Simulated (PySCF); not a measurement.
**CH3Cl (chloromethane): levels of theory compared**

Wanted: a comparison of 6 runs (B3LYP/6-31G*, CAM-B3LYP/def2-TZVPP, PBE0/def2-TZVPP, r2SCAN/def2-TZVPP, revPBE/def2-TZVPP, SCS-MP2/def2-TZVPP) of CH3Cl (chloromethane). Input form: a Python script.

The results are computed with PySCF 2.14.0.

2 further runs of the same task are left out: 2 set aside as unsound or not needed. Runs told in other sessions of the task aren't counted.

## Step 1: The system as given

CH3Cl has 5 atoms, charge 0, and is taken as a singlet. As SMILES, `CCl`. The coordinates come from a PBE0-D4/def2-TZVP relaxation.

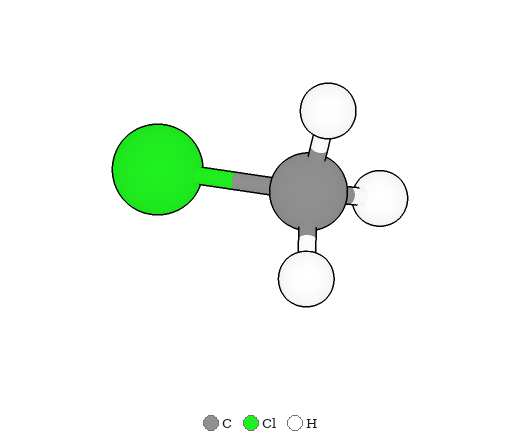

Viewed from a chosen angle; carbon grey, chlorine green, hydrogen white.

## Step 2: A single-point energy at B3LYP/6-31G(d) (spherical functions) (run 1)

File run.py:

```python
# CCl
from pyscf import gto, dft

molecule = gto.M(
    atom='''
C     -0.120900     0.010000     0.051300
Cl     1.469400    -0.290800    -0.672500
H     -0.284800    -0.715400     0.844700
H     -0.880000    -0.097100    -0.720100
H     -0.133800     1.019700     0.455100
''',
    charge=0,
    max_memory=1860,
    basis='6-31g*',
    verbose=3,
    spin=0,
)

calc0 = dft.RKS(molecule, xc='b3lyp')
calc0.conv_tol = 1e-10
calc0.grids.level = 5
calc0.kernel()
if not calc0.converged:
    calc0 = calc0.newton().run(calc0.mo_coeff, calc0.mo_occ)

e_final = calc0.e_tot
print('E(%s) = %.9f' % ('B3LYP', e_final))
```

Run with:

```sh
$ OMP_NUM_THREADS=1 python run.py
```

The program printed:

```text
converged SCF energy = -500.104043376306
E(B3LYP) = -500.104043376
```

Wall time 3.3 s (1 thread of Arm Neoverse V2, shared host); peak memory 0.24 GiB.

## Step 3: The energy at CAM-B3LYP/def2-TZVPP (run 2)

File geometry.xyz:

```xyz
5

C     -0.120900     0.010000     0.051300
Cl     1.469400    -0.290800    -0.672500
H     -0.284800    -0.715400     0.844700
H     -0.880000    -0.097100    -0.720100
H     -0.133800     1.019700     0.455100
```

File run.py:

```python
# CCl
from pyscf import gto, dft

system = gto.Mole()
system.atom = 'geometry.xyz'
system.basis = 'def2-tzvpp'
system.verbose = 3
system.max_memory = 1860
system.build()

mf = dft.RKS(system)
mf.xc = 'cam-b3lyp'
mf.grids.level = 5
mf.conv_tol = 1e-10
mf.kernel()
if not mf.converged:
    mf = mf.newton().run(mf.mo_coeff, mf.mo_occ)

energy = mf.e_tot
print('E(%s) = %.9f' % ('CAM-B3LYP', energy))
```

Run with:

```sh
$ OMP_NUM_THREADS=1 python run.py
```

The program printed:

```text
converged SCF energy = -500.127914044466
E(CAM-B3LYP) = -500.127914044
```

Run time: 19 s. Hardware: 1 thread of Arm Neoverse V2, shared host; peak memory 0.6 GiB.

Runs 3 to 5 aren't shown in full; the table further down has their settings and results.

## Step 4: A single-point energy at SCS-MP2/def2-TZVPP (run 6)

File input.py:

```python
from pyscf import gto, mp

system = gto.M(
    atom='''
C     -0.228468     0.018897     0.096943
Cl     2.776764    -0.549532    -1.270841
H     -0.538194    -1.351910     1.596252
H     -1.662959    -0.183492    -1.360792
H     -0.252845     1.926954     0.860014
''',
    verbose=4,
    basis='def2-tzvpp',
    max_memory=1860,
    unit='bohr',
    charge=0,
)

hf = system.RHF()
hf.conv_tol = 1e-10
hf.kernel()
if not hf.converged:
    hf = hf.newton().run(hf.mo_coeff, hf.mo_occ)

pt = mp.MP2(hf, frozen=6).run()
energy = hf.e_tot + 1.2 * pt.e_corr_os + pt.e_corr_ss / 3
print('Final energy', energy)
```

Run with:

```sh
$ OMP_NUM_THREADS=1 python input.py
```

The program printed:

```text
PySCF version 2.14.0

[INPUT] num. atoms = 5
[INPUT] num. electrons = 26
[INPUT] charge = 0
[INPUT] spin (= nelec alpha-beta = 2S) = 0
[INPUT] symmetry False subgroup None
[INPUT] Mole.unit = bohr
[INPUT] Symbol           X                Y                Z      unit          X                Y                Z       unit  Magmom
[INPUT]  1 C     -0.120900059024   0.009999861755   0.051300026358 AA   -0.228468000000   0.018897000000   0.096943000000 Bohr   0.0
[INPUT]  2 Cl     1.469400228903  -0.290799811071  -0.672500095903 AA    2.776764000000  -0.549532000000  -1.270841000000 Bohr   0.0
[INPUT]  3 H     -0.284799999854  -0.715399963215   0.844700181285 AA   -0.538194000000  -1.351910000000   1.596252000000 Bohr   0.0
[INPUT]  4 H     -0.880000005494  -0.097099784786  -0.720100115202 AA   -1.662959000000  -0.183492000000  -1.360792000000 Bohr   0.0
[INPUT]  5 H     -0.133799811895   1.019700143291   0.455099809872 AA   -0.252845000000   1.926954000000   0.860014000000 Bohr   0.0

nuclear repulsion = 51.5382813133539
number of shells = 43
number of NR pGTOs = 157
number of NR cGTOs = 115
basis = def2-tzvpp
ecp = {}

******** <class 'pyscf.scf.hf.RHF'> ********
method = RHF
initial guess = minao
damping factor = 0
level_shift factor = 0
DIIS = <class 'pyscf.scf.diis.CDIIS'>
diis_start_cycle = 1
diis_space = 8
diis_damp = 0
SCF conv_tol = 1e-10
SCF conv_tol_grad = None
SCF max_cycles = 50
direct_scf = True
direct_scf_tol = 1e-13
Set gradient conv threshold to 1e-05
Initial guess from minao.
init E= -499.166993301396
  HOMO = -0.37183394501046  LUMO = 0.071719687741016  gap/eV = 12.06971
cycle= 1 E= -499.10580636971  delta_E= 0.0612  |g|= 0.331  |ddm|= 1.39
  HOMO = -0.419905444340229  LUMO = 0.119289536487681  gap/eV = 14.67224
cycle= 2 E= -499.133000560132  delta_E= -0.0272  |g|= 0.189  |ddm|= 0.332
  HOMO = -0.431497000193508  LUMO = 0.139524423654304  gap/eV = 15.53828
cycle= 3 E= -499.140512208376  delta_E= -0.00751  |g|= 0.0277  |ddm|= 0.106
  HOMO = -0.434108527016514  LUMO = 0.142832893507851  gap/eV = 15.69938
cycle= 4 E= -499.140919328964  delta_E= -0.000407  |g|= 0.00647  |ddm|= 0.0342
  HOMO = -0.433312366077057  LUMO = 0.142907801316483  gap/eV = 15.67975
cycle= 5 E= -499.140949905649  delta_E= -3.06e-05  |g|= 0.00208  |ddm|= 0.0104
  HOMO = -0.43398007335101  LUMO = 0.142941044201446  gap/eV = 15.69882
cycle= 6 E= -499.140953132598  delta_E= -3.23e-06  |g|= 0.000653  |ddm|= 0.00379
  HOMO = -0.433902615106249  LUMO = 0.142983638197762  gap/eV = 15.69787
cycle= 7 E= -499.140953366032  delta_E= -2.33e-07  |g|= 0.000181  |ddm|= 0.000891
  HOMO = -0.433941974268028  LUMO = 0.142996509795754  gap/eV = 15.69930
cycle= 8 E= -499.140953388122  delta_E= -2.21e-08  |g|= 2.8e-05  |ddm|= 0.000345
  HOMO = -0.433944350374917  LUMO = 0.142997179386125  gap/eV = 15.69938
cycle= 9 E= -499.140953388614  delta_E= -4.92e-10  |g|= 4.1e-06  |ddm|= 6.13e-05
  HOMO = -0.43394454095644  LUMO = 0.142997699674208  gap/eV = 15.69940
cycle= 10 E= -499.140953388627  delta_E= -1.31e-11  |g|= 5.7e-07  |ddm|= 1.08e-05
  HOMO = -0.433944581672309  LUMO = 0.14299773319053  gap/eV = 15.69940
Extra cycle  E= -499.140953388626  delta_E= 1.48e-12  |g|= 1.73e-07  |ddm|= 6.6e-07
converged SCF energy = -499.140953388626

******** <class 'pyscf.mp.mp2.RMP2'> ********
nocc = 7, nmo = 109
frozen orbitals 6
E(RMP2) = -499.514014637837  E_corr = -0.37306124921143
E(SCS-RMP2) = -499.515532932417  E_corr = -0.374579543790984
E_corr(same-spin) = -0.0843391791493059
E_corr(oppo-spin) = -0.288722070062124
Final energy -499.5155329324166
```

Wall time 2.7 s (1 thread of Arm Neoverse V2, shared host); peak memory 0.32 GiB.

## Step 5: All runs side by side

```tsv
run	level	integration grid	frozen core orbitals	energy (Eh)	dipole moment (D) of the reference	HOMO energy (eV)	LUMO energy (eV)	wall time
1	B3LYP/6-31G* (spherical functions)	5	–	-500.104043	2.01	-8.05	0.98	3.3 s
2	CAM-B3LYP/def2-TZVPP	5	–	-500.127914	1.91	-9.84	1.85	19 s
3	PBE0/def2-TZVPP	5	–	-499.936130	1.90	-8.42	0.84	11 s
4	r2SCAN/def2-TZVPP	5	–	-500.079859	1.92	-7.31	0.16	25 s
5	revPBE/def2-TZVPP	5	–	-500.043564	1.81	-6.95	-0.17	11 s
6	SCS-MP2/def2-TZVPP	–	6	-499.515533	2.08	-11.81	3.89	2.7 s
```

## Step 6: Outcome

```
                                          quantity          value
                               run 6: total energy  -499.51553 Eh
       run 6: dipole moment (Hartree–Fock density)         2.08 D
        run 6: HOMO energy (Hartree–Fock orbitals)      -11.81 eV
        run 6: LUMO energy (Hartree–Fock orbitals)        3.89 eV
      run 6: HOMO–LUMO gap (Hartree–Fock orbitals)       15.70 eV
run 6: correlation energy (6 core orbitals frozen)     -374.6 mEh
```

What this shows: Over runs 1, 2, 3, 4, 5 the dipole moment (its size) runs from 1.81 D (revPBE/def2-TZVPP) to 2.01 D (B3LYP/6-31G*). The two ends differ in method and basis. Over runs 1, 2, 3, 4, 5 the HOMO–LUMO gap runs from 6.78 eV (revPBE/def2-TZVPP) to 11.68 eV (CAM-B3LYP/def2-TZVPP). Totals of different functionals can't be ranked against each other. All runs together took 72 s, the longest 25 s.
